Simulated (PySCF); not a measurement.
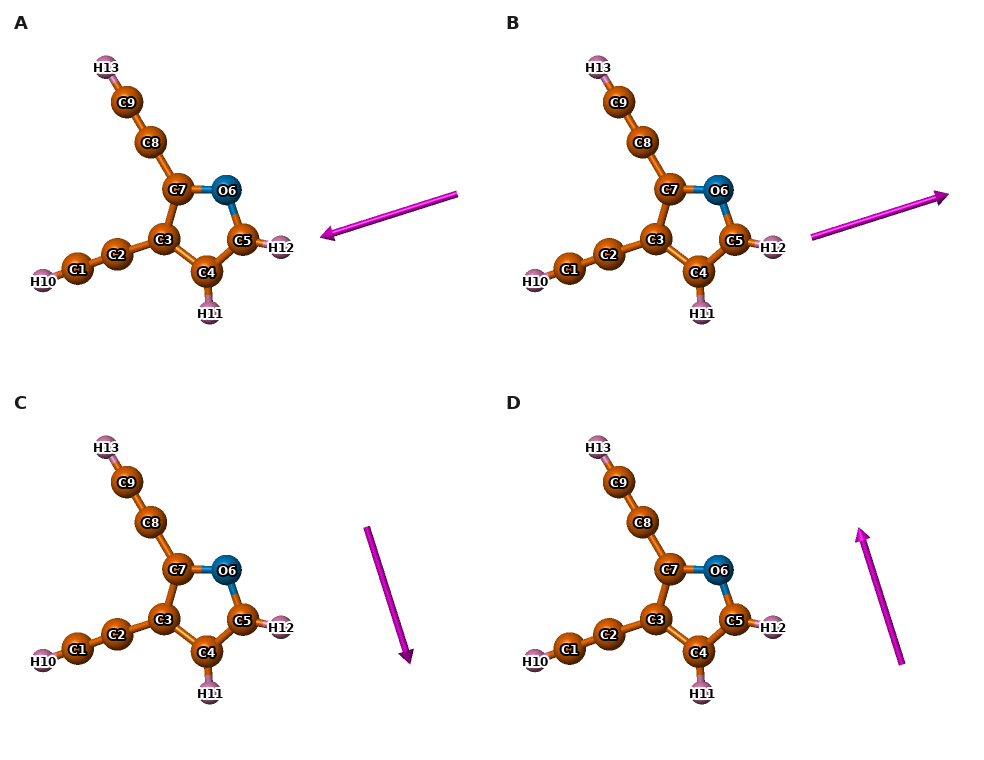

The same molecule four times, each with an arrow. The computed structure is the end point of a GFN2-xTB optimisation. No frequency run is at hand to confirm it as a minimum. Level of theory: PBE0/def2-SVPD, gas phase (PySCF 2.14.0).

**Which arrow points along the dipole moment, from the negative to the positive end?**

C. The dipole moment is 0.69 D; it points from the side of H13 to the side of H11 (the outermost atoms at the two ends).

Timing: the TDDFT PBE0/def2-SVPD run behind this (13 atoms in its input) needed 26 s of wall time on one thread of Arm Neoverse V2, with a peak memory of 0.85 GiB. The host was shared with other jobs.
